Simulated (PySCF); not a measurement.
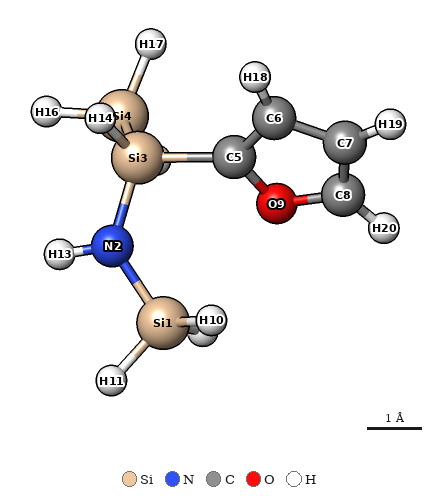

*The structure (ball-and-stick view, seen at a tilt; atoms are numbered from 1 in the order of the input).*

NMR shielding calculation of C4H11NOSi3

System: C4H11NOSi3, SMILES [SiH3]N[Si@H]([SiH3])c1ccco1.
Method: GIAO PBE0/6-31G* NMR shielding, non-relativistic, gas phase (PySCF 2.14.0).

The geometry comes from this level: GFN2-xTB. Figures and captions count atoms from 1; the log counts them from 0 in places.

Input
```
{"job": {"xc": "PBE0", "basis": "6-31G*", "kind": "nmr", "pop": false}, "charge": 0, "multiplicity": 1}
Si    -2.294440    -1.225922    -0.333010
N     -1.959004     0.297640     0.431286
Si    -0.450465     1.126186     0.673494
Si    -0.138072     2.815855    -0.877359
C      0.854764    -0.205394     0.489688
C      1.916415    -0.614079     1.248011
C      2.537755    -1.673787     0.548040
C      1.812951    -1.834470    -0.592312
O      0.804238    -0.952790    -0.639397
H     -1.598520    -2.289218     0.391032
H     -3.746337    -1.383616    -0.219026
H     -1.888414    -1.199221    -1.739947
H     -2.774555     0.848089     0.644349
H     -0.418557     1.537246     2.090688
H     -0.284366     2.383951    -2.272441
H     -1.095098     3.916258    -0.698772
H      1.195337     3.420661    -0.775526
H      2.210787    -0.205919     2.193428
H      3.397877    -2.236166     0.850438
H      1.912558    -2.514624    -1.415702
```

The first line tells a small driver script what to run in PySCF; the rest is the geometry in Å.

Hardware: 1 CPU thread, shared host.

Launched with:
```bash
OMP_NUM_THREADS=1 python <driver script> task.json out
```

Log
```
coarse grid: 18184 points
cycle   1  E = -1156.7672488691  dE =  1.218e+00  |g| = 5.754e-01  |ddm| = 4.240e+00
cycle   2  E = -1156.7056211921  dE =  6.163e-02  |g| = 7.833e-01  |ddm| = 1.214e+00
cycle   3  E = -1156.8410685287  dE = -1.354e-01  |g| = 9.163e-02  |ddm| = 7.882e-01
cycle   4  E = -1156.8426271844  dE = -1.559e-03  |g| = 4.562e-02  |ddm| = 1.340e-01
cycle   5  E = -1156.8431127070  dE = -4.855e-04  |g| = 1.584e-02  |ddm| = 5.626e-02
cycle   6  E = -1156.8431717115  dE = -5.900e-05  |g| = 4.968e-03  |ddm| = 1.956e-02
cycle   7  E = -1156.8431771346  dE = -5.423e-06  |g| = 9.731e-04  |ddm| = 5.023e-03
final grid: 161904 points
cycle   8  E = -1156.7415362477  dE = -1.692e-05  |g| = 9.083e-03  |ddm| = 2.143e-02
cycle   9  E = -1156.7415102361  dE =  2.601e-05  |g| = 1.452e-02  |ddm| = 1.874e-02
cycle  10  E = -1156.7415537534  dE = -4.352e-05  |g| = 1.922e-03  |ddm| = 1.200e-02
cycle  11  E = -1156.7415546667  dE = -9.133e-07  |g| = 2.606e-04  |ddm| = 2.125e-03
cycle  12  E = -1156.7415546800  dE = -1.337e-08  |g| = 1.298e-04  |ddm| = 3.759e-04
cycle  13  E = -1156.7415546841  dE = -4.051e-09  |g| = 1.716e-05  |ddm| = 1.342e-04
cycle  14  E = -1156.7415546841  dE = -5.321e-11  |g| = 1.042e-05  |ddm| = 3.088e-05
```

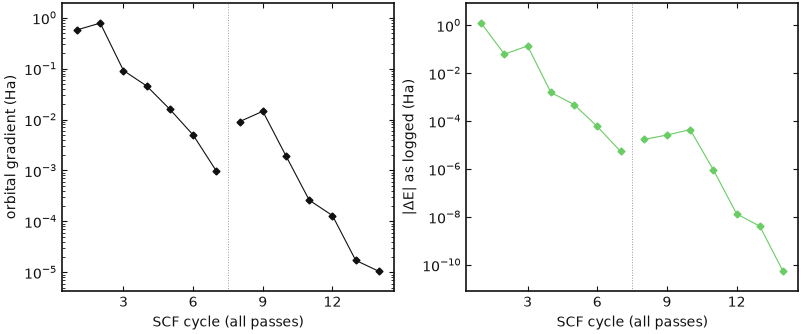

*Convergence of the self-consistent field: orbital gradient and size of the energy change against the SCF cycle. The dotted line marks the change from a coarse to the final integration grid.*

The first 7 cycles use a coarse grid, the final grid takes over at cycle 8, and the field converges after 14 cycles in all.

```
converged SCF energy = -1156.7415546841

GIAO shielding tensors (ppm)
atom      isotropic    diamagn.    paramagn.     s11        s22        s33       span
  0 Si     443.212     882.639    -439.427    412.299    430.892    486.444     74.145
  1 N      274.084     320.299     -46.215    241.115    262.455    318.682     77.567
  2 Si     430.883     885.123    -454.241    400.085    426.001    466.562     66.478
  3 Si     503.227     883.223    -379.996    496.197    502.079    511.403     15.206
  4 C       53.323     257.350    -204.027    -14.735     50.533    124.173    138.908
  5 C       78.221     263.925    -185.704     -8.030     76.505    166.188    174.217
  6 C       89.618     261.723    -172.105     12.986     82.322    173.546    160.560
  7 C       56.237     257.023    -200.786    -14.046     59.811    122.948    136.994
  8 O       55.081     400.774    -345.693    -76.799    -32.657    274.699    351.498
  9 H       27.877      31.752      -3.875     24.264     27.398     31.969      7.705
 10 H       27.553      29.664      -2.111     23.774     25.699     33.185      9.411
 11 H       27.095      31.982      -4.887     23.928     25.246     32.113      8.185
 12 H       33.637      30.083       3.554     23.786     30.737     46.387     22.601
 13 H       26.356      31.138      -4.781     23.306     24.117     31.646      8.340
 14 H       28.708      31.293      -2.584     25.098     27.662     33.365      8.267
 15 H       28.920      29.589      -0.669     25.793     26.584     34.383      8.590
 16 H       29.132      30.267      -1.135     25.591     27.276     34.530      8.939
 17 H       25.562      31.952      -6.390     23.213     25.003     28.469      5.256
 18 H       25.968      28.124      -2.156     23.959     26.491     27.453      3.494
 19 H       24.636      29.719      -5.082     21.760     25.129     27.019      5.260
```

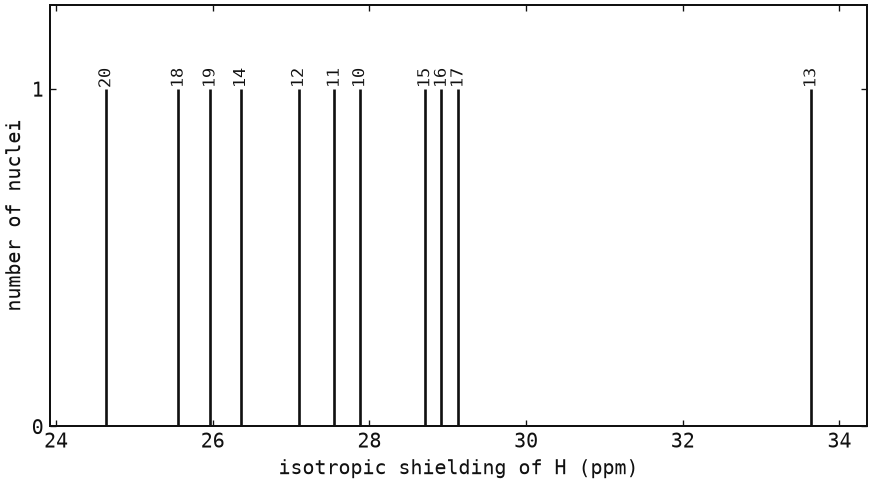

*Isotropic shieldings of the hydrogen nuclei in this fixed geometry, labelled by atom number; shielding grows to the right, so chemical shift grows to the left.*

The least shielded is H20 (24.6 ppm), the most shielded H13 (33.6 ppm).

Results in brief

- outcome: converged
- total energy: −1156.741555 hartree
- HOMO: −6.46 eV
- LUMO: −0.27 eV
- dipole moment: 0.82 D
- isotropic shielding, Si: 430.9 to 503.2 ppm
- isotropic shielding, N: 274.1 ppm
- isotropic shielding, C: 53.3 to 89.6 ppm
- isotropic shielding, O: 55.1 ppm
- isotropic shielding, H: 24.6 to 33.6 ppm
- wall time: 29 s
- peak memory: 0.85 GiB

Hardware used: one thread of Arm Neoverse V2. The machine was shared with other jobs.
